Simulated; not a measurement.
System: CmPd₃, space group Pm-3m (No. 221), 8 atoms in the cell, AuCu3 type.

```xyz
8
Lattice="4.1664 0.0000 0.0000 0.0000 4.1664 4.1664 0.0000 0.0000 8.3328" Properties=species:S:1:pos:R:3 pbc="T T T"
Cm    0.0000    0.0000    0.0000
Pd    0.0000    2.0832    2.0832
Pd    2.0832    2.0832    8.3328
Pd    2.0832    0.0000    2.0832
Cm    0.0000    0.0000    4.1664
Pd    0.0000    2.0832    6.2496
Pd    2.0832    2.0832    4.1664
Pd    2.0832    0.0000    6.2496
```

Level of theory: DFT PBE, scalar-relativistic, plane waves, PAW, spin-polarised, 8×8×4 k mesh, 420 eV cutoff, Gaussian smearing of 0.05 eV.

What does the calculation give for the electronic structure? The path is Γ–X–M–Γ–R–X|R–M.

A metal: bands cross the Fermi level along this path. At M the nearest levels lie 0.69 eV below and 1.82 eV above the Fermi level. The density of states at the Fermi level isn't well fixed here: it changes fast, and within 0.3 eV it runs from 1.6 to 7 per eV and cell. Over the range shown, the centre of the Cm 5f weight lies 0.0 eV above the Fermi level, and about 50 % of the shell is filled.

The run may have settled in a state above the lowest, so this need not be the ground state. Spin-orbit coupling is left out, which matters for Cm.

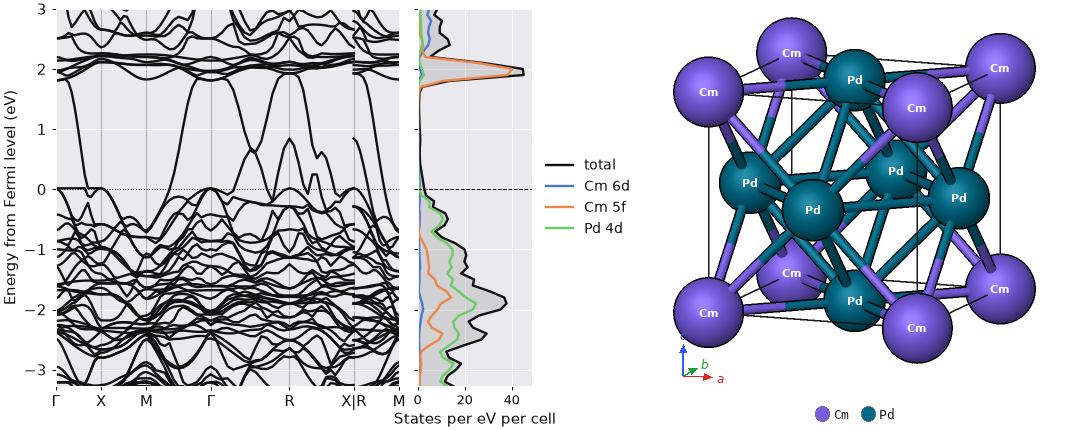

Band structure and density of states, beside the structure. Energies are counted from the Fermi level. The partial curves are projected on Löwdin-orthogonalised atomic shells.

Run time: a run of the calculation behind this (8 atoms in its input, 2 SCF iterations) took 3.8 min of wall time on 2 threads (processor not recorded). The program was a development build.
